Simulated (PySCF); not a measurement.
# Two runs on CH₉NOSi₂

System: CH₉NOSi₂, SMILES CN([SiH3])[SiH2]O.
Method of the first run: GIAO PBE0/6-31G* NMR shielding, non-relativistic, gas phase (PySCF 2.14.0).

The geometry comes from this level: PBE0-D3(BJ)/def2-SVP. Text and figures count atoms from 1; the logs count them from 0 in places.

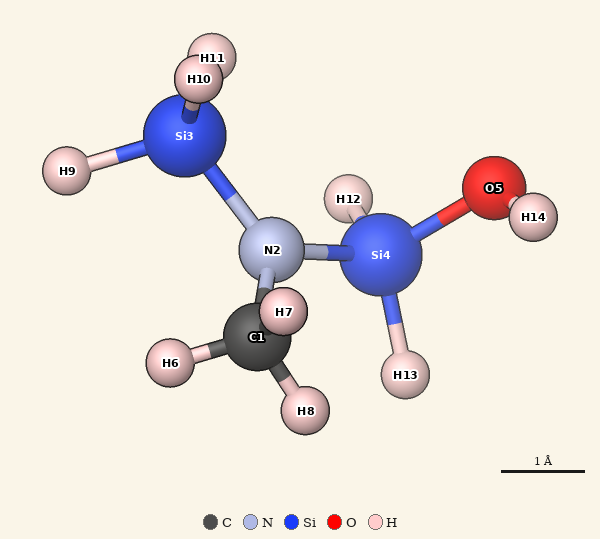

Fig. 1: The structure as given in the input (ball-and-stick view, seen at a tilt; atoms are numbered from 1 in the order of the input).

### Input, the first run
```
{"job": {"kind": "nmr", "xc": "PBE0", "basis": "6-31G*", "pop": true}, "charge": 0, "multiplicity": 1}
C     -0.915703    -1.316165     0.360162
N     -0.217977    -0.061186     0.110384
Si    -1.174424     1.398787     0.222130
Si     1.509252    -0.036491    -0.088905
O      2.383569     0.251535     1.300128
H     -1.829552    -1.398384    -0.254423
H     -1.218599    -1.433667     1.417356
H     -0.278346    -2.176435     0.100810
H     -2.307270     1.350588    -0.755663
H     -1.773896     1.561203     1.585739
H     -0.287054     2.559342    -0.073968
H      1.885785     1.086028    -0.982641
H      1.863218    -1.377130    -0.650971
H      2.353087    -0.425793     1.981833
```

The first line tells a small driver script what to run in PySCF; the rest is the geometry in Å.

Command:
```bash
OMP_NUM_THREADS=1 python <driver script> task.json out
```

Hardware: 1 CPU thread, shared host.

### Output (the first run)
```
coarse grid: 12064 points
cycle   1  E = -752.0102999339  dE =  2.324e-01  |g| = 7.342e-01  |ddm| = 3.174e+00
cycle   2  E = -751.8654231973  dE =  1.449e-01  |g| = 1.119e+00  |ddm| = 1.518e+00
cycle   3  E = -752.1161271021  dE = -2.507e-01  |g| = 6.311e-02  |ddm| = 1.024e+00
cycle   4  E = -752.1166606483  dE = -5.335e-04  |g| = 4.136e-02  |ddm| = 8.756e-02
cycle   5  E = -752.1170291420  dE = -3.685e-04  |g| = 9.770e-03  |ddm| = 4.097e-02
cycle   6  E = -752.1170501100  dE = -2.097e-05  |g| = 2.103e-03  |ddm| = 9.423e-03
cycle   7  E = -752.1170511020  dE = -9.920e-07  |g| = 4.087e-04  |ddm| = 1.775e-03
final grid: 105608 points
cycle   8  E = -752.0577250498  dE = -9.351e-06  |g| = 6.881e-03  |ddm| = 1.349e-02
cycle   9  E = -752.0577120161  dE =  1.303e-05  |g| = 1.030e-02  |ddm| = 1.420e-02
cycle  10  E = -752.0577361742  dE = -2.416e-05  |g| = 1.032e-03  |ddm| = 8.831e-03
cycle  11  E = -752.0577364096  dE = -2.355e-07  |g| = 1.081e-04  |ddm| = 8.182e-04
cycle  12  E = -752.0577364124  dE = -2.732e-09  |g| = 2.092e-05  |ddm| = 1.138e-04
cycle  13  E = -752.0577364125  dE = -1.196e-10  |g| = 6.212e-06  |ddm| = 3.100e-05
converged SCF energy = -752.0577364125

GIAO shielding tensors (ppm)
atom      isotropic    diamagn.    paramagn.     s11        s22        s33       span
  0 C      159.021     244.630     -85.609    138.346    143.815    194.901     56.555
  1 N      234.144     320.594     -86.450    190.850    250.996    260.585     69.735
  2 Si     435.462     881.954    -446.492    398.020    405.640    502.725    104.705
  3 Si     414.692     881.091    -466.398    395.046    408.225    440.806     45.759
  4 O      273.802     389.639    -115.837    237.467    279.409    304.528     67.061
  5 H       29.406      29.493      -0.087     25.145     27.286     35.787     10.642
  6 H       29.302      29.475      -0.174     24.972     27.034     35.899     10.926
  7 H       29.243      30.132      -0.889     24.771     28.270     34.689      9.917
  8 H       27.146      29.569      -2.423     23.668     25.324     32.446      8.779
  9 H       27.114      29.447      -2.334     23.637     25.251     32.453      8.816
 10 H       26.858      30.086      -3.228     23.354     25.975     31.245      7.891
 11 H       26.902      30.617      -3.715     23.149     25.633     31.923      8.773
 12 H       26.897      30.557      -3.660     23.129     25.830     31.733      8.604
 13 H       30.630      28.744       1.886     23.714     26.826     41.349     17.634
```

For the second run the input was changed thus:
```diff
-"basis": "6-31G*"
+"basis": "cc-pVTZ"
```

How does the second run compare with the first run?

The total energy of the second run is 90.4 kcal/mol lower, which measures the change of settings and not a stability. The HOMO goes from −7.00 to −7.17 eV. The LUMO goes from 0.80 to 0.37 eV. The dipole moment goes from 2.22 to 2.03 D. Of all shieldings, the largest change is that of Si4, by −48.3 ppm. The number of SCF iterations is the same. The basis functions go from 96 to 284.

### Output (the second run)
```
coarse grid: 12064 points
cycle   1  E = -752.0884479707  dE =  2.181e-01  |g| = 7.829e-01  |ddm| = 6.724e+00
cycle   2  E = -751.9160232597  dE =  1.724e-01  |g| = 1.232e+00  |ddm| = 2.359e+00
cycle   3  E = -752.1985752710  dE = -2.826e-01  |g| = 7.471e-02  |ddm| = 1.495e+00
cycle   4  E = -752.1992679158  dE = -6.926e-04  |g| = 4.610e-02  |ddm| = 1.395e-01
cycle   5  E = -752.1996768650  dE = -4.089e-04  |g| = 1.297e-02  |ddm| = 6.881e-02
cycle   6  E = -752.1997112183  dE = -3.435e-05  |g| = 2.681e-03  |ddm| = 1.767e-02
cycle   7  E = -752.1997126624  dE = -1.444e-06  |g| = 7.052e-04  |ddm| = 4.393e-03
final grid: 105608 points
cycle   8  E = -752.2017851299  dE = -4.621e-05  |g| = 7.576e-03  |ddm| = 8.494e-02
cycle   9  E = -752.2017708419  dE =  1.429e-05  |g| = 1.114e-02  |ddm| = 2.497e-02
cycle  10  E = -752.2017968401  dE = -2.600e-05  |g| = 1.276e-03  |ddm| = 1.458e-02
cycle  11  E = -752.2017971569  dE = -3.169e-07  |g| = 2.442e-04  |ddm| = 1.823e-03
cycle  12  E = -752.2017971700  dE = -1.307e-08  |g| = 4.551e-05  |ddm| = 3.658e-04
cycle  13  E = -752.2017971705  dE = -4.495e-10  |g| = 1.603e-05  |ddm| = 7.539e-05
converged SCF energy = -752.2017971705

GIAO shielding tensors (ppm)
atom      isotropic    diamagn.    paramagn.     s11        s22        s33       span
  0 C      151.023     239.768     -88.745    129.330    134.469    189.270     59.939
  1 N      226.796     303.852     -77.056    176.545    247.141    256.703     80.158
  2 Si     397.849     887.272    -489.423    348.969    365.302    479.277    130.308
  3 Si     366.361     887.122    -520.761    336.022    361.031    402.030     66.008
  4 O      271.765     374.781    -103.016    230.260    283.479    301.556     71.296
  5 H       28.626      29.465      -0.838     24.517     26.351     35.012     10.495
  6 H       28.530      29.687      -1.157     24.254     26.195     35.140     10.886
  7 H       28.343      30.126      -1.783     24.269     27.040     33.721      9.452
  8 H       26.640      29.723      -3.082     23.379     24.751     31.791      8.412
  9 H       26.589      29.641      -3.052     23.276     24.750     31.740      8.464
 10 H       26.394      30.220      -3.826     23.040     25.425     30.718      7.678
 11 H       26.452      30.401      -3.949     22.883     25.239     31.235      8.352
 12 H       26.256      30.949      -4.693     22.696     25.269     30.801      8.105
 13 H       30.011      31.532      -1.521     22.942     25.828     41.264     18.323
```

### The two runs side by side

```tsv
quantity	the first run	the second run
outcome	converged	converged
total energy (hartree)	−752.057736	−752.201797
HOMO (eV)	−7.00	−7.17
LUMO (eV)	0.80	0.37
dipole moment (D)	2.22	2.03
shielding of C1 (ppm)	159.0	151.0
shielding of N2 (ppm)	234.1	226.8
shielding of Si3 (ppm)	435.5	397.8
shielding of Si4 (ppm)	414.7	366.4
shielding of O5 (ppm)	273.8	271.8
shielding of H6 (ppm)	29.4	28.6
shielding of H8 (ppm)	29.2	28.3
SCF iterations	13	13
basis functions	96	284
wall time (shared host)	9.5 s	42 s
```

Hardware used for the timed runs behind this: one thread of Arm Neoverse V1. The machines were shared with other jobs.
